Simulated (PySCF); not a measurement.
## NMR shielding calculation, with input and output: C₈H₁₂

The run: NMR shielding calculation of C₈H₁₂. Method and program: GIAO PBE0/pcSseg-1 NMR shielding, non-relativistic, gas phase (PySCF 2.14.0).

The geometry comes from this level: GFN2-xTB. Figures and captions count atoms from 1; the log counts them from 0 in places.

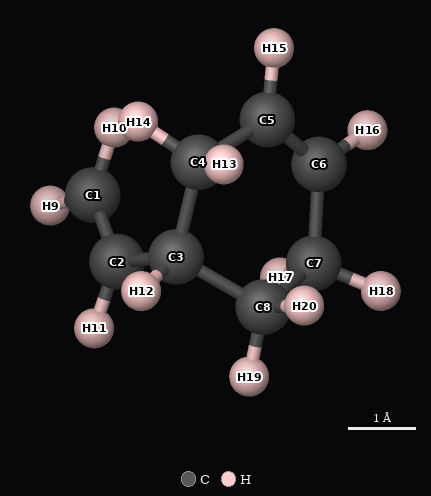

**Figure 1.** The structure (ball-and-stick view, seen at a tilt; atoms are numbered from 1 in the order of the input).

### Input file
```
{"job": {"xc": "PBE0", "basis": "pcSseg-1", "kind": "nmr", "pop": false}, "charge": 0, "multiplicity": 1}
C      1.867900    -0.122490     1.295035
C      1.381329    -0.924146     0.367158
C      0.567930    -0.533919    -0.833565
C      0.483338     0.974051    -1.073473
C     -0.471869     1.643362    -0.134173
C     -1.380365     0.991844     0.571558
C     -1.546739    -0.494959     0.524968
C     -0.855090    -1.094696    -0.696067
H      2.436338    -0.506431     2.125898
H      1.719375     0.943200     1.279083
H      1.550204    -1.992329     0.445500
H      1.037911    -1.002347    -1.708733
H      0.146599     1.154123    -2.100708
H      1.474660     1.424488    -0.983340
H     -0.395603     2.720872    -0.069827
H     -2.041941     1.524037     1.241622
H     -1.122238    -0.924601     1.438914
H     -2.610790    -0.746037     0.513172
H     -0.825012    -2.183079    -0.611354
H     -1.421085    -0.840267    -1.594704
```

The first line tells a small driver script what to run in PySCF; the rest is the geometry in Å.

Machine: 1 CPU thread, shared host.

Launch command:
```bash
OMP_NUM_THREADS=1 python <driver script> task.json out
```

### Log
```
coarse grid: 16128 points
cycle   1  E = -311.5081144463  dE =  1.047e+00  |g| = 4.431e-01  |ddm| = 3.994e+00
cycle   2  E = -311.4976690480  dE =  1.045e-02  |g| = 5.035e-01  |ddm| = 9.082e-01
cycle   3  E = -311.5634683775  dE = -6.580e-02  |g| = 4.587e-02  |ddm| = 5.344e-01
cycle   4  E = -311.5638434774  dE = -3.751e-04  |g| = 1.791e-02  |ddm| = 6.866e-02
cycle   5  E = -311.5639023242  dE = -5.885e-05  |g| = 8.793e-03  |ddm| = 2.214e-02
cycle   6  E = -311.5639212038  dE = -1.888e-05  |g| = 2.242e-03  |ddm| = 9.425e-03
cycle   7  E = -311.5639224668  dE = -1.263e-06  |g| = 2.860e-04  |ddm| = 2.020e-03
final grid: 154128 points
cycle   8  E = -311.6142575995  dE = -5.874e-05  |g| = 9.034e-03  |ddm| = 4.729e-02
cycle   9  E = -311.6142478916  dE =  9.708e-06  |g| = 1.110e-02  |ddm| = 1.916e-02
cycle  10  E = -311.6142792102  dE = -3.132e-05  |g| = 9.514e-04  |ddm| = 1.119e-02
cycle  11  E = -311.6142793806  dE = -1.704e-07  |g| = 4.283e-04  |ddm| = 1.154e-03
cycle  12  E = -311.6142794262  dE = -4.557e-08  |g| = 8.649e-05  |ddm| = 4.231e-04
cycle  13  E = -311.6142794278  dE = -1.660e-09  |g| = 3.107e-05  |ddm| = 1.075e-04
cycle  14  E = -311.6142794281  dE = -2.366e-10  |g| = 4.272e-06  |ddm| = 3.115e-05
```

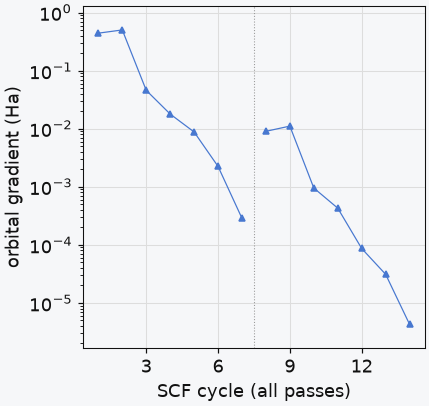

**Figure 2.** Convergence of the self-consistent field: orbital gradient against the SCF cycle. The dotted line marks the change from a coarse to the final integration grid. The first 7 cycles use a coarse grid, the final grid takes over at cycle 8, and the field converges after 14 cycles in all.

```
converged SCF energy = -311.6142794281

GIAO shielding tensors (ppm)
atom      isotropic    diamagn.    paramagn.     s11        s22        s33       span
  0 C       66.714     255.111    -188.397    -50.998     81.619    169.522    220.520
  1 C       39.622     255.908    -216.286    -80.117     46.170    152.814    232.931
  2 C      148.689     247.020     -98.331    135.332    149.186    161.548     26.216
  3 C      155.984     247.964     -91.980    146.798    157.872    163.283     16.485
  4 C       53.852     255.159    -201.306    -60.192     60.679    161.071    221.263
  5 C       51.440     254.163    -202.723    -61.656     55.379    160.599    222.255
  6 C      161.350     247.924     -86.574    147.341    165.470    171.238     23.897
  7 C      158.373     247.678     -89.305    153.091    156.969    165.060     11.969
  8 H       26.284      29.006      -2.722     23.475     25.210     30.165      6.690
  9 H       26.275      32.766      -6.491     22.947     24.710     31.167      8.220
 10 H       25.530      31.625      -6.095     23.551     25.055     27.984      4.433
 11 H       29.230      31.592      -2.361     25.466     26.468     35.757     10.291
 12 H       29.292      30.194      -0.902     25.496     26.704     35.675     10.179
 13 H       29.527      31.341      -1.814     26.067     27.585     34.929      8.861
 14 H       25.707      30.890      -5.183     23.742     26.454     26.925      3.182
 15 H       25.790      30.488      -4.698     23.499     26.540     27.332      3.833
 16 H       29.549      30.688      -1.140     25.721     28.290     34.635      8.913
 17 H       29.755      29.317       0.439     25.047     27.585     36.634     11.587
 18 H       30.124      31.193      -1.070     25.866     27.942     36.563     10.697
 19 H       30.031      31.324      -1.293     26.102     27.632     36.360     10.258
```

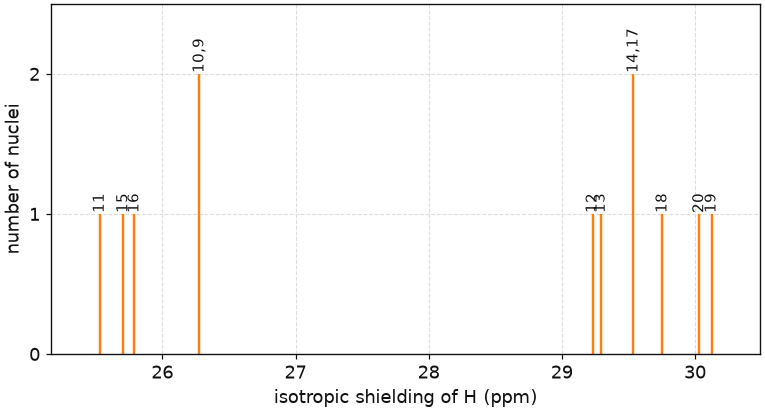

**Figure 3.** Isotropic shieldings of the hydrogen nuclei in this fixed geometry, labelled by atom number; shielding grows to the right, so chemical shift grows to the left. The least shielded is H11 (25.5 ppm), the most shielded H19 (30.1 ppm).

### Key numbers

| quantity | value |
| --- | --- |
| outcome | converged |
| total energy | −311.614279 hartree |
| HOMO | −6.87 eV |
| LUMO | 0.43 eV |
| dipole moment | 0.44 D |
| isotropic shielding, C | 39.6 to 161.3 ppm |
| isotropic shielding, H | 25.5 to 30.1 ppm |
| wall time | 31 s |
| peak memory | 0.92 GiB |

Hardware used: one thread of Arm Neoverse V1. The machine was shared with other jobs.
